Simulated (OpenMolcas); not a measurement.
# HF/ANO-RCC-VDZ (DKH3) run of CH5FSi (SMILES C[SiH2]F)

What is the energy change on altering one bond length of CH5FSi at HF/ANO-RCC-VDZ (DKH3)? 

Program for the calculation: OpenMolcas 26.06.

### Step 1. The system as given

CH5FSi has 8 atoms, charge 0, and is taken as a singlet. SMILES: `C[SiH2]F`. Geometry: relaxed at PBE0-D4/def2-TZVP.

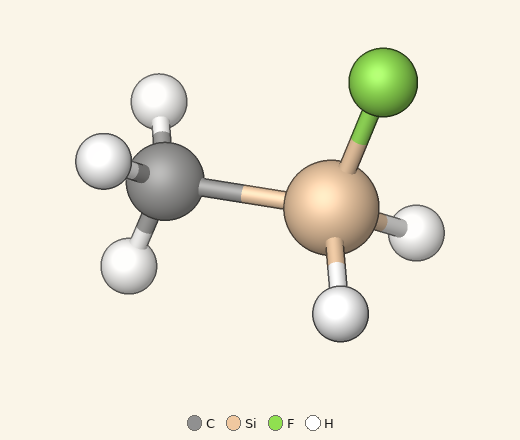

The structure, seen from a chosen angle (carbon grey, silicon light orange, fluorine green, hydrogen white).

### Step 2. The energy at HF/ANO-RCC-VDZ (DKH3)

struct.xyz

```xyz
8

C     -0.521400     0.700300    -0.437000
Si     0.448400    -0.642000     0.395200
F      1.946500    -0.649600    -0.178800
H     -0.562400     0.542500    -1.517100
H     -1.546700     0.713200    -0.056500
H     -0.077200     1.680300    -0.248400
H      0.538700    -0.420800     1.860700
H     -0.133700    -1.981200     0.126000
```

job.inp

```
* CH5FSi Hartree-Fock
>>> EXPORT MOLCAS_PRINT=2

&GATEWAY
  Coord = struct.xyz
  Basis = ANO-RCC-VDZ
  Group = NoSym

&SEWARD
  Relativistic = R03O02
  Expert

&SCF
  PrOrbitals = 1 1
```

On the command line:

```
$ export MOLCAS_MEM=1860
$ pymolcas job.inp > job.log
```

What it wrote:

```text
--- Start Module: gateway ---
[...]
--- Stop Module: gateway /rc=_RC_ALL_IS_WELL_ ---
--- Start Module: seward ---
[...]
 ###    WARNING:  EXPERT option is ON!                                       ###
 ###############################################################################
               SEWARD will generate:
[...]
      Basis functions           41
--- Stop Module: seward /rc=_RC_ALL_IS_WELL_ ---
[...]
--- Start Module: scf ---
[...]
       Convergence after  10 Iterations
[...]
::    Total SCF energy                               -429.8746093154
[...]
      Total spin, S                                     0.0000000000
[...]
      Total electronic charge=   34.000000
      Total            charge=   -0.000000
[...]
      Dipole Moment (debye):
      Origin of the operator (angstrom)=    0.6479   -0.3337    0.0403
                   X= -2.6739E+00               Y=  5.0710E-01               Z=  5.8077E-01           Total=  2.7828E+00
      Quadrupole Moment (debye*angstrom):
[...]
--- Stop Module: scf /rc=_RC_ALL_IS_WELL_ ---
[...]
```

Wall time 3.3 s (1 thread of Arm Neoverse V1, shared host); peak memory 0.39 GiB.

### Step 3. The distorted shape, same level

struct.xyz

```xyz
8

C     -0.543977     0.644994    -0.803414
Si     0.425823    -0.697306     0.028786
F      1.923923    -0.704906    -0.545214
H     -0.584977     0.487194    -1.883514
H     -1.569277     0.657894    -0.422914
H     -0.099777     1.624994    -0.614814
H      0.538700    -0.420800     1.860700
H     -0.156277    -2.036506    -0.240414
```

job.inp

```
* CH5FSi Hartree-Fock

&GATEWAY
 Coord
 struct.xyz
 Basis
 ANO-RCC-VDZ
 Group
 NoSym

&SEWARD
 Relativistic
 R03O02
 Expert

&SCF
 PrOrbitals
 1 1
```

On the command line:

```
$ export MOLCAS_MEM=1860
$ pymolcas job.inp > job.log
```

What it wrote:

```text
--- Start Module: gateway ---
[...]
--- Stop Module: gateway /rc=_RC_ALL_IS_WELL_ ---
--- Start Module: seward ---
[...]
 ###    WARNING:  EXPERT option is ON!                                       ###
 ###############################################################################
               SEWARD will generate:
[...]
      Basis functions           41
--- Stop Module: seward /rc=_RC_ALL_IS_WELL_ ---
[...]
--- Start Module: scf ---
[...]
       Convergence after  10 Iterations
[...]
::    Total SCF energy                               -429.8432208563
[...]
      Total spin, S                                     0.0000000000
[...]
      Total electronic charge=   34.000000
      Total            charge=   -0.000000
[...]
      Dipole Moment (debye):
      Origin of the operator (angstrom)=    0.6257   -0.3881   -0.3203
                   X= -2.7259E+00               Y=  4.4936E-01               Z= -1.1095E-01           Total=  2.7650E+00
      Quadrupole Moment (debye*angstrom):
[...]
--- Stop Module: scf /rc=_RC_ALL_IS_WELL_ ---
[...]
```

Wall time 3.3 s (1 thread of Arm Neoverse V1, shared host); peak memory 0.39 GiB.

### Step 4. Outcome

At HF/ANO-RCC-VDZ (DKH3):

| quantity | value |
| --- | --- |
| first shape: total energy | -429.87461 Eh |
| first shape: dipole moment | 2.78 D |
| first shape: HOMO energy | -12.94 eV |
| first shape: LUMO energy | 2.29 eV |
| first shape: HOMO–LUMO gap | 15.23 eV |
| distorted shape: total energy | -429.84322 Eh |
| distorted shape: dipole moment | 2.76 D |
| distorted shape: HOMO energy | -11.90 eV |
| distorted shape: LUMO energy | 2.22 eV |
| distorted shape: HOMO–LUMO gap | 14.12 eV |
| energy change with the Si2–H7 bond stretched from 1.485 to 1.856 Å | 0.854 eV |

With the Si2–H7 bond stretched from 1.485 to 1.856 Å the energy rises by 0.85 eV (82.4 kJ/mol). The first shape isn't relaxed at this level, so the change isn't measured from a minimum. Mulliken charges (first shape) run from -0.77 on C1 to +1.48 on Si2; they depend strongly on the basis. Mulliken charges (distorted shape) run from -0.76 on C1 to +1.33 on Si2; they depend strongly on the basis.
